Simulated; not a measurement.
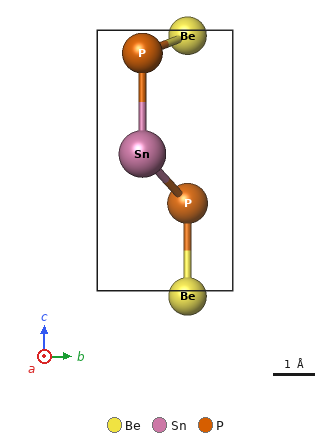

Fig. 1: The input geometry (ball-and-stick view of the cell of the calculation, along the a axis). An atom can appear more than once, as a periodic image. Near neighbours in the periodic cell (some may lie outside the picture): Be has 4 P at 2.25 to 2.27 Å; Sn has 4 P at 2.46 to 2.51 Å; P has 1 Be at 2.27 Å and 3 Sn at 2.51 Å; P has 3 Be at 2.25 Å and 1 Sn at 2.46 Å.

# BeSnP2: Wannier-function calculation

- system: BeSnP2 (P3m1, 4 atoms in the cell)
- method: DFT, PBE, plane waves, PAW, no spin polarisation

The structure was built on a prototype by a generator; it need not be a known phase. The geometry comes from this level: r2SCAN. It belongs to a series of runs on one base structure; here: one more shell.

### The input
```yaml
crystal:
  lattice:
    - [3.8178642049, 0.0, 0.0]
    - [-1.9089321025, 3.3063673896, 0.0]
    - [0.0, 0.0, 6.3664146331]
  atoms:
    - { symbol: Be, position: [0.3333333333, 0.6666666667, -0.0216146057] }
    - { symbol: Sn, position: [0.6666666667, 0.3333333333, 0.5248335831] }
    - { symbol: P, position: [0.3333333333, 0.6666666667, 0.3352987863] }
    - { symbol: P, position: [0.6666666667, 0.3333333333, 0.9114822364] }
kpoints:
  mp_grid: { grid: [6, 6, 4] }
  band_path:
    path:
      - [[0.0, 0.0, 0.0], [0.5, -1.824460599259e-17, 3.786360919468e-30], [0.3333333333333, 0.3333333333333, 2.899530444739e-19], [0.0, 0.0, 0.0], [1.249085818763e-36, 1.239288872719e-35, 0.5], [0.5, -1.816636856067e-17, 0.5], [0.3333333333333, 0.3333333333333, 0.5], [1.249085818763e-36, 1.239288872719e-35, 0.5]]
      - [[0.5, -1.816636856067e-17, 0.5], [0.5, -1.824460599259e-17, 3.786360919468e-30]]
      - [[0.3333333333333, 0.3333333333333, 0.5], [0.3333333333333, 0.3333333333333, 2.899530444739e-19]]
    npoints: 10
hamiltonian:
  xc: pbe
scf:
  occupations: { method: fixed }
  n_extra_bands: 16
output:
  forces: false
  stress: false
  eigenvalues: true
  wannier:
    kmesh: [6, 6, 4]
    projections:
      - { species: P, l: s, shell: 3 }
      - { species: P, l: p, shell: 3 }
      - { species: Sn, l: s, shell: 5 }
      - { species: Sn, l: p, shell: 5 }
      - { species: Be, l: s, shell: 2 }
      - { species: Be, l: p, shell: 2 }
    minimise: true
    write_hr: true
    conv_tol: 1.0e-08
    max_iter: 1000
    disentanglement: { window: [-18.64, 24.02], frozen_window: [-0.64, 9.52] }
  write_density: true
  write_potential: true
  elf: true
  volumetric_format: npy
```

### File wannier.win
```
! dft wannier90 interface
! projections by site (counted from 0) and shell: 2 3S, 3 3S, 2 3P, 3 3P, 1 5S, 1 5P, 0 2S, 0 2P
! states of the run's bands (counted from 1): 4-34
num_bands = 31
num_wann  = 16
num_iter  = 2000
conv_tol = 1e-8
conv_window = 5
dis_win_min = -18.64
dis_win_max = 24.02
dis_froz_min = -0.64
dis_froz_max = 9.52
dis_num_iter = 10000
guiding_centres = true
write_hr = true

begin unit_cell_cart
Ang
         3.81786420487536    2.886742647390723e-11                      0.0
      -1.9089321024626802        3.306367389606905                      0.0
                      0.0                      0.0             6.3664146331
end unit_cell_cart

begin atoms_frac
Be       0.33333333333333326       0.6666666666666666            -0.0216146057
Sn        0.6666666666666666       0.3333333333333333             0.5248335831
P        0.33333333333333326       0.6666666666666666             0.3352987863
P         0.6666666666666666       0.3333333333333333             0.9114822364
end atoms_frac

mp_grid = 6 6 4
```

Run on 4 threads of Arm Neoverse V1, 24 GiB of memory available, shared host.

Command:
```bash
dft run input.yaml --threads 4 --pin off --max-ram 3686MiB --backend cpu --events-out ev --progress --plain --runs-dir out
```

### The program's output
```
Be: the file doesn't list 2p, so it is added from the neutral free atom; the dataset's partial waves leave at most 6.5e-4 of an orbital's norm unspanned inside its sphere
scf.n_extra_bands = 16 over 13 filled bands (N_el = 26.0): the run solves 29 bands
Engine: dft, aarch64-unknown-linux-gnu
Pseudopotentials: kind: paw
Pseudopotential: Be, paw, valence charge 2, recommended cutoff 420 eV (normal), Be.paw
Pseudopotential: Sn, paw, valence charge 14, recommended cutoff 420 eV (normal), Sn.paw
Pseudopotential: P, paw, valence charge 5, recommended cutoff 420 eV (normal), P.paw
Functional definition: PBE
  parameter kappa = 0.804
  parameter beta = 0.06672455060314922
  exchange = pbe_x(kappa = kappa, mu = beta*pi^2/3)
  correlation = pbe_c(beta = beta)
Crystal: 4 atoms, lattice volume = 80.365 Å³
Basis set: ecut = 420 eV, 1581 PW (Γ)
Bands: 29, of which v1, the nominal top of the filled ones, is band 13 counted from 1 (12 counted from 0)
Symmetry: 6 space group operations
Space group: P3m1 (ITA 156), of the structure as read, at distance tolerance 4.3e-5 Å
k-points: 24 of 144 (time reversal used)
Non-local potential: Be, projectors of the file, l = 0: 2, l = 1: 2, l = 2: 1
Non-local potential: Sn, projectors of the file, l = 0: 2, l = 1: 2, l = 2: 2, l = 3: 2
Non-local potential: P, projectors of the file, l = 0: 2, l = 1: 2, l = 2: 2
PAW form: soft (Blöchl's): semilocal exchange-correlation on the pseudo side does not see the compensation charge
PAW one-centre angular grid: Be, 110 points (default); XC on 64 Gauss nodes
PAW one-centre angular grid: Sn, 590 points (default); XC on 64 Gauss nodes
PAW one-centre angular grid: P, 110 points (default); XC on 64 Gauss nodes
Initial density: superposition of atomic densities (neutral atoms: chi_scale 0, normalization atom), corrected by the library's trained network
Initial wavefunctions: pseudopotential atomic-orbital guess
Functional: x = pbe(κ = 0.804, μ = 0.2195149727645171), c = pbe(β = 0.06672455060314922)
SCF iter   1: F=—  HF=-7628.865770 eV  |F-HF|=—  |Δ(HF+E_count)|=         —  Δρ=1.81e-3  dr2=7.51e-3  ethr=1.77e-3  ⟨swp⟩=5.4  Hψ=2972  notcnv=0  defer=326
preconditioner: auto → Resta (q_TF=auto, 2.261 Å⁻¹)  ε∞=2.5  [insulator: Δε(μ)=0.714 eV  Ē_g=13.321 eV  n_scr=22 (ndim 8)  ℏωp=16.6 eV  f_vac=0.002  ε∞_Penn≈2.5]
SCF iter   2: F=—  HF=-7628.863493 eV  |F-HF|=—  |Δ(HF+E_count)|=   2.28e-3  Δρ=1.07e-3  dr2=1.49e-3  ethr=2.89e-5  ⟨swp⟩=3.3  Hψ=1292  notcnv=0  defer=335
SCF iter   3: F=—  HF=-7628.863330 eV  |F-HF|=—  |Δ(HF+E_count)|=   1.63e-4  Δρ=5.13e-4  dr2=2.30e-4  ethr=5.73e-6  ⟨swp⟩=2.3  Hψ=624  notcnv=0  defer=335
SCF iter   4: F=—  HF=-7628.863407 eV  |F-HF|=—  |Δ(HF+E_count)|=   7.75e-5  Δρ=1.28e-4  dr2=1.69e-5  ethr=8.85e-7  ⟨swp⟩=2.0  Hψ=671  notcnv=0  defer=330
SCF iter   5: F=—  HF=-7628.863415 eV  |F-HF|=—  |Δ(HF+E_count)|=   7.85e-6  Δρ=4.45e-5  dr2=2.54e-6  ethr=6.51e-8  ⟨swp⟩=2.6  Hψ=763  notcnv=0  defer=328
SCF iter   6: F=-7628.863418 eV  HF=-7628.863418 eV  |F-HF|=1.32e-7  |Δ(HF+E_count)|=   2.58e-6  Δρ=1.02e-5  dr2=9.88e-8  ethr=3.85e-10  ⟨swp⟩=11.0  Hψ=5436  notcnv=0
SCF 1 converged in 6 iterations: F = -7628.863418 eV  dr2 = 9.88e-8
  greatest PAW one-centre occupation: 0.991 electrons in one spin orbital (limit 2), on the Sn atom at site 1 (counted from 0), in its partial waves of l = 2
```

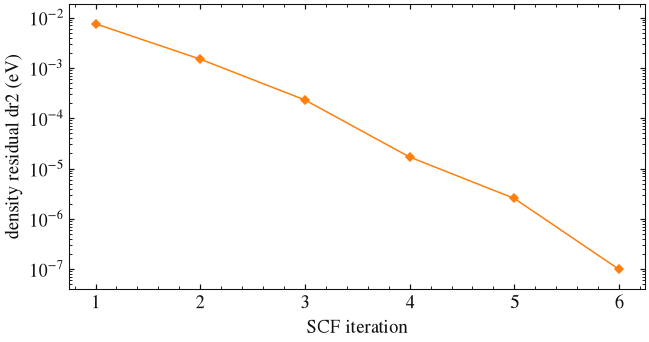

Fig. 2: Convergence of the self-consistent field: density residual dr2 against the SCF iteration. The residual falls at every step.

```
NSCF: frozen V_eff on 93 k-points
NSCF: frozen V_eff on 26 k-points
the Wannier pass solved 26 of the 144 points of its mesh, and has the states at the others by symmetry: states obtained by the crystal's operations at points that were solved too leave a residual of 2.52e-13 eV (read by the count's bands and the next), within 5.56e-6 eV
NSCF: frozen V_eff on 26 k-points
the Wannier pass solved 26 of the 144 points of its mesh, and has the states at the others by symmetry: states obtained by the crystal's operations at points that were solved too leave a residual of 3.47e-13 eV (read by the count's bands and the next), within 5.56e-6 eV
SCF converged after 6 iterations
Free energy (F): -7628.863418 eV
Harris-Foulkes:  -7628.863418 eV  (|F-HF|=1.32e-7)
Internal energy: -7628.863418 eV  (E = F + TS)
E sigma→0 (E₀):  -7628.863418 eV
Fermi energy:    7.356899 eV
--- Per-component energies (eV) ---
  E_band       = -112.742588
  E_kinetic    = 346.082252
  E_local      = -1467.806269  (includes V_loc(G=0)·N_el)
  E_nonlocal   = 41.184616
  E_hartree    = 790.589434
  E_xc         = -523.479787
  E_vxc        = -236.271086  (∫ρ·V_xc dr)
  E_paw        = -5337.975415  (= ΣΔE_a)
  E_vpaw       = -377.112745  (= ΣTr[D̂ρ^β])
  E_aug_tail   = 0.000005  (compensation charges beyond the density's cutoff)
  E_ewald      = -1477.458254
  E_smearing   = -0.000000  (= −TS)
  E_closure    = -0.000000  (closes the sum)
  Σ components = -7628.863418   (vs F -7628.863418, Δ=0.00e0)
--- Band table (eV; the first three rows and the last of 24) ---
  k-point 0: bands = ["-14.5654", "-14.5654", "-14.5316", "-14.4684", "-14.4684", "-5.7045", "-2.9120", "0.1442", "5.8161", "5.8161", "6.7564", "7.3569", "7.3569", "8.0179", "10.0863", "10.4334", "10.4334", "11.4118", "12.7411", "12.7411", "14.8240", "14.8240", "15.5661", "15.9585", "17.2004", "17.2004", "17.5061", "19.1117", "20.6438"]
  k-point 1: bands = ["-14.5654", "-14.5654", "-14.5313", "-14.4684", "-14.4684", "-5.6099", "-3.3241", "0.9935", "5.1539", "5.9321", "5.9321", "7.1393", "7.1393", "8.8338", "10.6082", "10.6082", "10.7267", "11.1152", "12.4079", "12.4079", "15.3670", "15.3670", "15.5568", "16.1217", "17.3264", "17.8584", "17.8584", "19.0294", "19.5395"]
  k-point 2: bands = ["-14.5654", "-14.5654", "-14.5310", "-14.4684", "-14.4684", "-5.4943", "-3.6799", "2.3733", "3.4571", "6.0983", "6.0983", "6.8799", "6.8799", "9.1457", "10.7321", "10.8278", "10.8278", "11.6135", "12.0537", "12.0537", "15.3684", "15.6973", "16.3909", "16.3909", "17.5620", "17.5620", "17.8120", "19.4561", "19.4570"]
  k-point 23: bands = ["-14.5758", "-14.5346", "-14.4954", "-14.4821", "-14.4782", "-3.0659", "-2.4858", "-0.5019", "2.4455", "2.5281", "3.8365", "5.2529", "5.6607", "8.5799", "9.7307", "10.3596", "12.7448", "13.0760", "14.5133", "14.5999", "15.2510", "15.4964", "15.7953", "18.7471", "19.0774", "20.3253", "20.7153", "21.1822", "22.2514"]
Wannier search: line search 1 of at most 1000: gauge-dependent spread (as the search counts it) 10.2646222 Å², largest recent change 4.8e0 Å² and fall left 2.6e-2 Å² against conv_tol 1.0e-8 Å², 0 stops escaped
```

### File v_z.tsv
```
# z_ang	v_es[eV]	v_tot[eV]
# format = dft-planar-average/11
# xc	pbe
# density_cutoff_ev	1680
# datasets	Be=:simpson_from_first_knot:soft	Sn=:simpson_from_first_knot:soft	P=:simpson_from_first_knot:soft
# lattice	3.817864205	0.000000000	0.000000000
# lattice	-1.908932102	3.306367390	0.000000000
# lattice	0.000000000	0.000000000	6.366414633
# sites	4
# site	4	-0.000000000	2.204244926	-0.137607542
# site	50	1.908932102	1.102122463	3.341308203
# site	15	-0.000000000	2.204244926	2.134651100
# site	15	1.908932102	1.102122463	5.802873848
0.000000	4.880385e-1	-9.814787e0
0.141476	3.023636e0	-6.633180e0
0.282952	5.343561e0	-3.561675e0
0.424428	7.224019e0	-1.066483e0
0.565904	8.589759e0	8.102431e-1
0.707379	9.401181e0	2.058706e0
0.848855	9.808428e0	2.719123e0
0.990331	9.850276e0	2.829142e0
1.131807	9.505388e0	2.296252e0
1.273283	8.713592e0	1.164345e0
1.414759	7.289350e0	-6.415030e-1
1.556235	5.234496e0	-3.148431e0
1.697711	2.908599e0	-6.009741e0
1.839186	7.872988e-1	-8.708859e0
1.980662	-8.116567e-1	-1.087883e1
2.122138	-1.795448e0	-1.232859e1
2.263614	-2.268057e0	-1.313778e1
2.405090	-2.395663e0	-1.348452e1
2.546566	-2.046350e0	-1.335368e1
2.688042	-1.001138e0	-1.266703e1
2.829518	6.188761e-1	-1.151609e1
2.970993	2.387887e0	-1.019794e1
3.112469	3.911388e0	-8.968822e0
3.253945	4.942178e0	-7.966654e0
3.395421	5.275264e0	-7.317156e0
3.536897	4.948247e0	-6.975820e0
3.678373	4.314165e0	-6.660571e0
3.819849	3.884162e0	-6.005168e0
3.961325	4.093996e0	-4.747048e0
4.102801	5.077542e0	-2.936569e0
4.244276	6.552427e0	-1.009554e0
4.385752	7.949050e0	5.129888e-1
4.527228	8.837345e0	1.416563e0
4.668704	9.204362e0	1.691712e0
4.810180	9.112684e0	1.345101e0
4.951656	8.492782e0	3.131205e-1
5.093132	7.166482e0	-1.520363e0
5.234608	5.154424e0	-4.062170e0
5.376083	2.832411e0	-6.924988e0
5.517559	6.309298e-1	-9.658095e0
5.659035	-1.281599e0	-1.200704e1
5.800511	-2.701416e0	-1.374210e1
5.941987	-3.354069e0	-1.455865e1
6.083463	-3.055837e0	-1.417110e1
6.224939	-1.711471e0	-1.250688e1
```

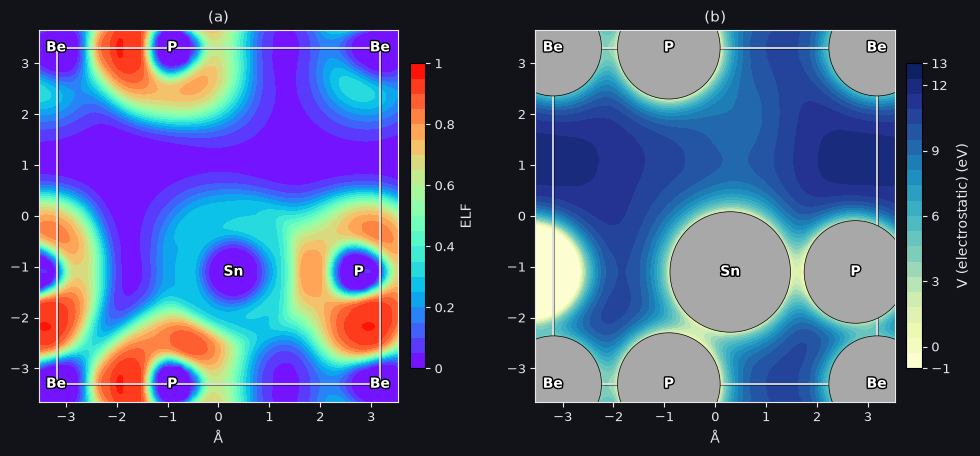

Fig. 3: (a) ELF; (b) electrostatic potential (local pseudopotential plus Hartree) felt by an electron on the (110) plane of the conventional cell. Grey discs, where drawn, cover atomic cores. Atoms in the plane: Be, Sn and P. Be–P (2.25 Å): the ELF peaks at about 0.95 between the atoms, as expected for localised, shared-pair bonding. Sn–P (2.46 Å): the ELF is about 0.65 at the midpoint. Sn–P (2.51 Å): the ELF is about 0.65 at the midpoint. Outside the cores the potential energy rises away from the atoms and is highest about 2.2 Å from the nearest atoms; outside the discs it spans about 12 eV, and its zero is arbitrary. Core electrons are frozen (PAW), so the fields are smoothed inside the atomic spheres.

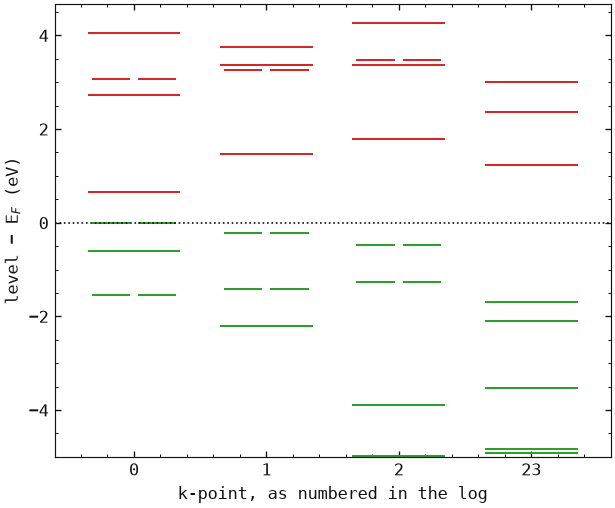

Fig. 4: Kohn–Sham levels near the Fermi level (dotted) at the few k-points that the log prints; levels within 0.02 eV of each other stand side by side. Among these points the highest filled and lowest empty levels are 0.66 eV apart, which is the gap on the mesh.

### Key numbers

| quantity | value |
| --- | --- |
| outcome | converged |
| space group (tolerance 0.01 Å) | P3m1 (156) |
| electrons treated | 26 |
| free energy | −7628.8634 eV |
| total spread of the Wannier functions | 25.317 Å² |
| Fermi energy | 7.357 eV |
| gap on the k-point mesh | 0.66 eV |
| wall time | 12 s (CPU time 44 s) |
| peak memory | 0.47 GiB |

Settings chosen away from the usual ones: one more shell.
